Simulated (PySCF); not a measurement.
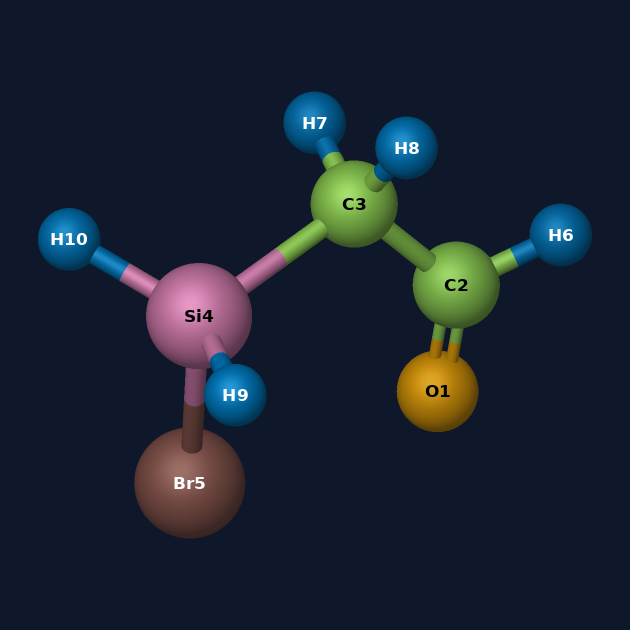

The species has charge +1 and is a spin doublet. The geometry was computed by an optimisation with GFN2-xTB. No frequency run is at hand to confirm it as a minimum. Method: UKS B3LYP, def2-TZVP-core on Br, pcH-1 on C H O Si, non-relativistic (PySCF 2.14.0).

Give the isotropic hyperfine couplings (Fermi-contact term alone) of O1, C2, C3, Si4, H6, H7, H8, H9, H10.

| atom | isotope | a_iso (MHz) |
| --- | --- | --- |
| O1 | 17O | −62.3 |
| C2 | 13C | −39.9 |
| C3 | 13C | 0.6 |
| Si4 | 29Si | 16.7 |
| H6 | 1H | 195.3 |
| H7 | 1H | −9.1 |
| H8 | 1H | −5.4 |
| H9 | 1H | −1.4 |
| H10 | 1H | 31.4 |

The geometry is semi-empirical. Around Br, Si such bond lengths and angles can be off by a tenth of an ångström or more and by several degrees, and values that hang on the shape move with them.

Cost: the PySCF run behind this (10 atoms in its input) needed 1.8 min of wall time on one thread of Arm Neoverse V2, with a peak memory of 1 GiB. The host was shared, so the time is rough.
